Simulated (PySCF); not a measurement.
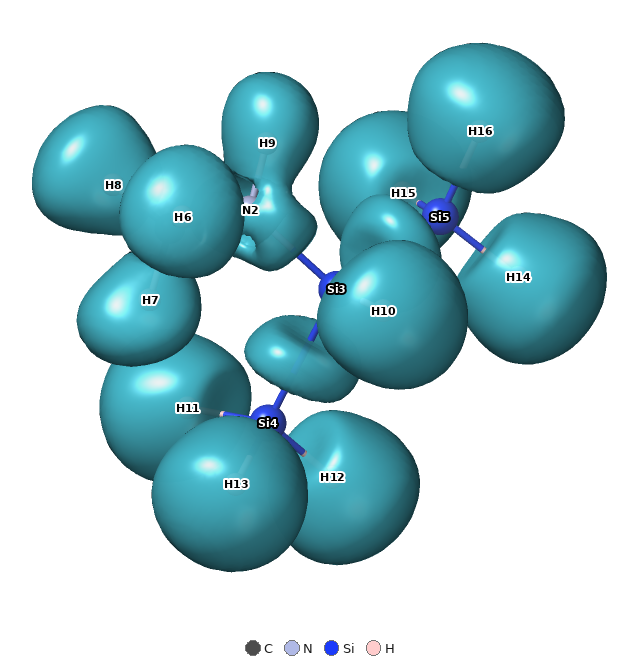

Figure 1: CH11NSi3 (SMILES CN[SiH]([SiH3])[SiH3]). Isosurface of the ELF at 0.75 (cyan), seen at a tilt. Core shells and regions of very low density are left out.

Geometry: GFN2-xTB.

These are results of PBE0/pcSseg-1, SCF density, gas phase, non-relativistic (PySCF 2.14.0), not measurements.

```xyz
16

C    -0.8847    2.1049   -0.5526
N     0.2455    1.2394   -0.3235
Si    0.1531   -0.2148    0.6100
Si   -1.5773   -1.4712   -0.2896
Si    2.2908   -1.0921    0.5487
H    -1.0584    2.7986    0.2788
H    -1.7774    1.4937   -0.6751
H    -0.7371    2.6901   -1.4630
H     1.1043    1.7686   -0.2949
H    -0.1987    0.0906    2.0291
H    -1.7243   -1.3315   -1.7421
H    -1.3646   -2.8999   -0.0360
H    -2.9046   -1.1607    0.2589
H     2.3318   -2.3286    1.3324
H     2.7501   -1.4437   -0.7976
H     3.3441   -0.2344    1.1050
```

What do the ELF domains correspond to?

Answer. The surface consists of two regions between bonded Si–Si atoms (shared pairs), ten regions around hydrogen nuclei and one joined region spread over several atoms (H, N), in which their bonds and any lone pairs are merged.

Values along some short contacts:
C–N (1.44 Å): the ELF peaks at about 0.90 between the atoms (a shared electron pair). Si–N (1.73 Å): the ELF peaks at about 0.90 between the atoms; a shared but strongly polarised pair.

Run time: the PBE0/pcSseg-1 NMR shielding run behind this (16 atoms in its input) took 32 s of wall time on one thread of Arm Neoverse V1, with a peak memory of 0.92 GiB. The host was shared with other jobs.
